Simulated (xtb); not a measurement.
# C2H4N (SMILES [H]/[C]=N/C): GFN2-xTB

Aim: the energy change on altering one bond length of C2H4N at GFN2-xTB, from 2 runs. 

Program for the calculation: xtb 6.7.1.

6 further runs of the same task are left out: 1 that didn't finish, 5 set aside as unsound or not needed.

## (1) The structure to begin with

C2H4N has 7 atoms, charge 0, and is taken as a doublet. As SMILES, `[H]/[C]=N/C`. The shape is that of a GFN2-xTB optimisation.

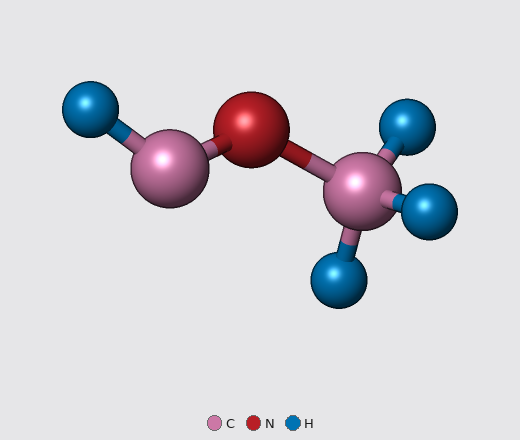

The structure, seen from a chosen angle (carbon pink, nitrogen red, hydrogen blue).

## (2) Energy and gradient at GFN2-xTB

File start.xyz:

```xyz
7

C     -1.23408000    -0.58550000    -0.74589000
N     -0.62632000     0.00611000     0.14718000
C      0.76890000     0.26424000     0.28798000
H     -2.30729000    -0.69977000    -0.70477000
H      1.33300000    -0.66578000     0.39239000
H      0.90343000     0.86213000     1.19062000
H      1.16237000     0.81857000    -0.56751000
```

Launch:

```sh
xtb --json --uhf 1 --grad --parallel 1 -- start.xyz > xtb.out 2> xtb.err
```

The log of the run (excerpt; [...] marks lines left out):

```text
* xtb version 6.7.1
[...]
          :  # basis functions                  16          :
[...]
          :  # electrons                        17          :
[...]
          :  Hamiltonian                  GFN2-xTB          :
[...]
          :  net charge                          0          :
          :  unpaired electrons                  1          :
[...]
   *** convergence criteria satisfied after 10 iterations ***
[...]
         ::                     SUMMARY                     ::
         :::::::::::::::::::::::::::::::::::::::::::::::::::::
         :: total energy              -9.124627262107 Eh    ::
         :: gradient norm              0.000537634173 Eh/a0 ::
         :: HOMO-LUMO gap              1.755274818920 eV    ::
         ::.................................................::
         :: SCC energy                -9.261676550870 Eh    ::
         :: -> isotropic ES            0.003287794735 Eh    ::
         :: -> anisotropic ES          0.001476361306 Eh    ::
         :: -> anisotropic XC          0.010613884995 Eh    ::
         :: -> dispersion             -0.002174527263 Eh    ::
         :: repulsion energy           0.137049288763 Eh    ::
         :: add. restraining           0.000000000000 Eh    ::
         :: total charge              -0.000000000000 e     ::
         :::::::::::::::::::::::::::::::::::::::::::::::::::::
[...]
         9        1.0000           -0.2887033              -7.8560 (HOMO)
        10                         -0.2241981              -6.1007 (LUMO)
[...]
     #   Z          covCN         q      C6AA      α(0)
     1   6 C        1.851    -0.069    33.034     9.284
     2   7 N        1.819    -0.121    24.393     7.318
     3   6 C        3.696    -0.031    21.302     6.602
     4   1 H        0.926     0.055     2.258     2.350
     5   1 H        0.924     0.055     2.254     2.348
     6   1 H        0.924     0.056     2.244     2.343
     7   1 H        0.924     0.054     2.265     2.354
[...]
     #   Z sym  total        # sym  WBO       # sym  WBO       # sym  WBO
 ---------------------------------------------------------------------------
     1   6 C    3.330 --     2 N    2.273     4 H    0.955
     2   7 N    3.331 --     1 C    2.273     3 C    1.028
     3   6 C    3.981 --     2 N    1.028     6 H    0.977     7 H    0.964
                             5 H    0.963
     4   1 H    0.995 --     1 C    0.955
     5   1 H    0.997 --     3 C    0.963
     6   1 H    0.997 --     3 C    0.977
     7   1 H    0.997 --     3 C    0.964
 ---------------------------------------------------------------------------
[...]
molecular dipole:
                 x           y           z       tot (Debye)
 q only:        0.374       0.093       0.083
   full:        0.338       0.098       0.102       0.932
molecular quadrupole (traceless):
[...]
          | TOTAL ENERGY               -9.124627262107 Eh   |
          | GRADIENT NORM               0.000537634173 Eh/α |
          | HOMO-LUMO GAP               1.755274818920 eV   |
           -------------------------------------------------
[...]
```

Standard error:

```text
normal termination of xtb
```

Wall time 0.043 s (1 thread of Intel Xeon Platinum 8259CL at 2.50GHz (Skylake/Cascade Lake), shared host).

## (3) The distorted shape

File .CHRG:

```
0
```

File .UHF:

```
1
```

File in.coord:

```
$coord angs
    -1.3736480    -0.6113220    -0.7599750  C
    -0.7658880    -0.0197120     0.1330950  N
     0.7689000     0.2642400     0.2879800  C
    -2.4468580    -0.7255920    -0.7188550  H
     1.3330000    -0.6657800     0.3923900  H
     0.9034300     0.8621300     1.1906200  H
     1.1623700     0.8185700    -0.5675100  H
$end
```

Launch:

```sh
xtb in.coord --pop --grad | tee run.log
```

The log of the run (excerpt; [...] marks lines left out):

```text
* xtb version 6.7.1
[...]
          :  # basis functions                  16          :
[...]
          :  # electrons                        17          :
[...]
          :  Hamiltonian                  GFN2-xTB          :
[...]
          :  net charge                          0          :
          :  unpaired electrons                  1          :
[...]
   *** convergence criteria satisfied after 11 iterations ***
[...]
         ::                     SUMMARY                     ::
         :::::::::::::::::::::::::::::::::::::::::::::::::::::
         :: total energy              -9.114754846466 Eh    ::
         :: gradient norm              0.069300312726 Eh/a0 ::
         :: HOMO-LUMO gap              1.827827214108 eV    ::
         ::.................................................::
         :: SCC energy                -9.242830532262 Eh    ::
         :: -> isotropic ES            0.003505942228 Eh    ::
         :: -> anisotropic ES          0.002043877857 Eh    ::
         :: -> anisotropic XC          0.011561173025 Eh    ::
         :: -> dispersion             -0.002139333014 Eh    ::
         :: repulsion energy           0.128075685796 Eh    ::
         :: add. restraining           0.000000000000 Eh    ::
         :: total charge              -0.000000000000 e     ::
         :::::::::::::::::::::::::::::::::::::::::::::::::::::
[...]
         9        1.0000           -0.2929194              -7.9707 (HOMO)
        10                         -0.2257480              -6.1429 (LUMO)
[...]
     #   Z          covCN         q      C6AA      α(0)
     1   6 C        1.838    -0.057    32.710     9.240
     2   7 N        1.803    -0.132    24.624     7.351
     3   6 C        3.667    -0.045    21.640     6.670
     4   1 H        0.926     0.062     2.179     2.309
     5   1 H        0.924     0.056     2.245     2.343
     6   1 H        0.924     0.060     2.195     2.317
     7   1 H        0.924     0.056     2.251     2.346
[...]
molecular dipole:
                 x           y           z       tot (Debye)
 q only:        0.356       0.078       0.059
   full:        0.328       0.070       0.053       0.861
molecular quadrupole (traceless):
[...]
          | TOTAL ENERGY               -9.114754846466 Eh   |
          | GRADIENT NORM               0.069300312726 Eh/α |
          | HOMO-LUMO GAP               1.827827214108 eV   |
           -------------------------------------------------
[...]
```

Standard error:

```text
normal termination of xtb
```

Wall time 0.043 s (1 thread of Intel Xeon Platinum 8259CL at 2.50GHz (Skylake/Cascade Lake), shared host).

## (4) Results

Level: GFN2-xTB.

```
                                                         quantity         value
                                        first shape: total energy   -9.12463 Eh
                                       first shape: dipole moment        0.93 D
                         first shape: HOMO energy (partly filled)      -7.86 eV
                                         first shape: LUMO energy      -6.10 eV
                                   first shape: dispersion energy  -5.71 kJ/mol
                            first shape: largest force on an atom    0.018 eV/Å
                      first shape: mean polarisability (D4 model)    32.6 bohr³
                                    distorted shape: total energy   -9.11475 Eh
                                   distorted shape: dipole moment        0.86 D
                     distorted shape: HOMO energy (partly filled)      -7.97 eV
                                     distorted shape: LUMO energy      -6.14 eV
                               distorted shape: dispersion energy  -5.62 kJ/mol
                        distorted shape: largest force on an atom    2.610 eV/Å
                  distorted shape: mean polarisability (D4 model)    32.6 bohr³
energy change with the N2–C3 bond stretched from 1.426 to 1.569 Å      0.269 eV
```

What this shows: With the N2–C3 bond stretched from 1.426 to 1.569 Å the energy rises by 0.27 eV (25.9 kJ/mol). Mulliken charges (first shape) run from -0.12 on N2 to +0.06 on H6.
